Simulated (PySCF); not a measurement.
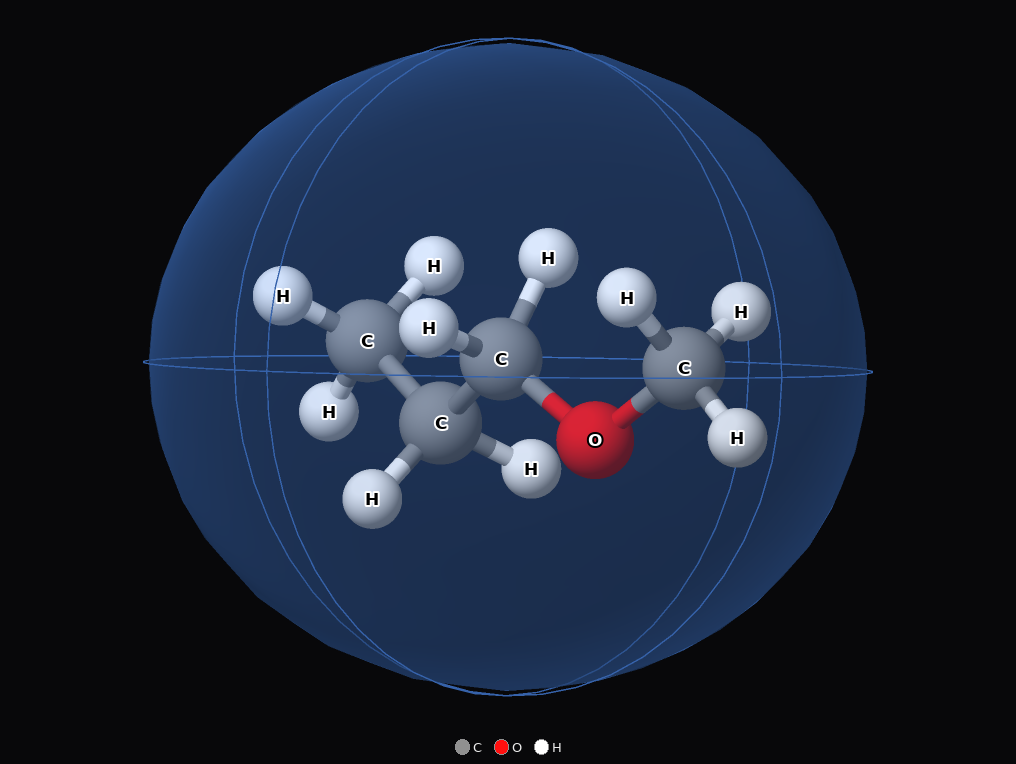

The ellipsoid shows the static dipole polarisability: its half-axes are proportional to the principal values. Geometry: a frame of a GFN2-xTB molecular-dynamics simulation, not a minimum. Method: PBE0/def2-SVPD (PySCF 2.14.0).

### How large and how anisotropic is the polarisability?

Principal values 51.7, 53.1, 67.1 bohr³; mean 57.3 bohr³ (8.49 Å³); anisotropy 14.8 bohr³, so the longest axis is 1.30 times the shortest.

The TDDFT PBE0/def2-SVPD run behind this (15 atoms in its input) took 12 s of wall time on one thread of AMD EPYC 7B13, with a peak memory of 0.74 GiB. The host was shared with other jobs, which can slow a run.
